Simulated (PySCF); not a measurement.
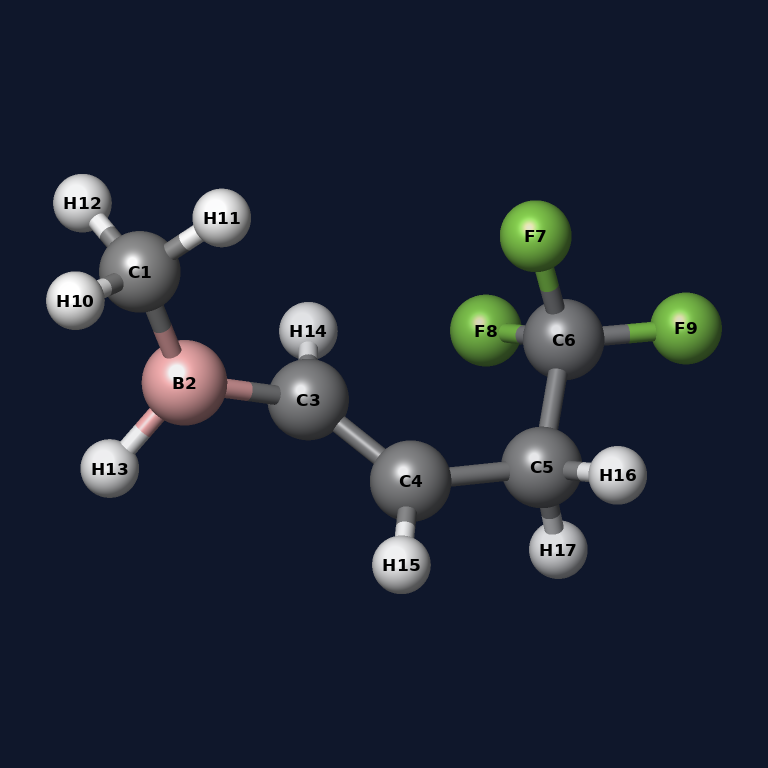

Charge +1, doublet. Computed geometry: GFN2-xTB optimisation. No frequency run is at hand to confirm it as a minimum. Properties computed with UKS B3LYP, pcH-1 on B C F H, non-relativistic (PySCF 2.14.0).

Give the isotropic hyperfine couplings (Fermi-contact term alone) of C1, B2, C3, C4, C5, C6, F7, F8, F9, H10, H11, H12, H13, H14, H15, H16, H17.

```
atom  isotope  a_iso (MHz)
  C1      13C         18.3
  B2      11B        −21.1
  C3      13C         19.1
  C4      13C         19.9
  C5      13C         −8.5
  C6      13C         −1.5
  F7      19F         14.6
  F8      19F          1.1
  F9      19F         −0.5
 H10       1H         −2.3
 H11       1H         25.5
 H12       1H          4.0
 H13       1H        317.0
 H14       1H         42.8
 H15       1H          0.7
 H16       1H         50.5
 H17       1H        104.9
```

The geometry is semi-empirical. Around B such bond lengths and angles can be off by a tenth of an ångström or more and by several degrees, and values that hang on the shape move with them.

Run time: the PySCF run behind this (17 atoms in its input) took 43 s of wall time on one thread of AMD EPYC 9R45, with a peak memory of 1 GiB. The host was shared with other jobs.
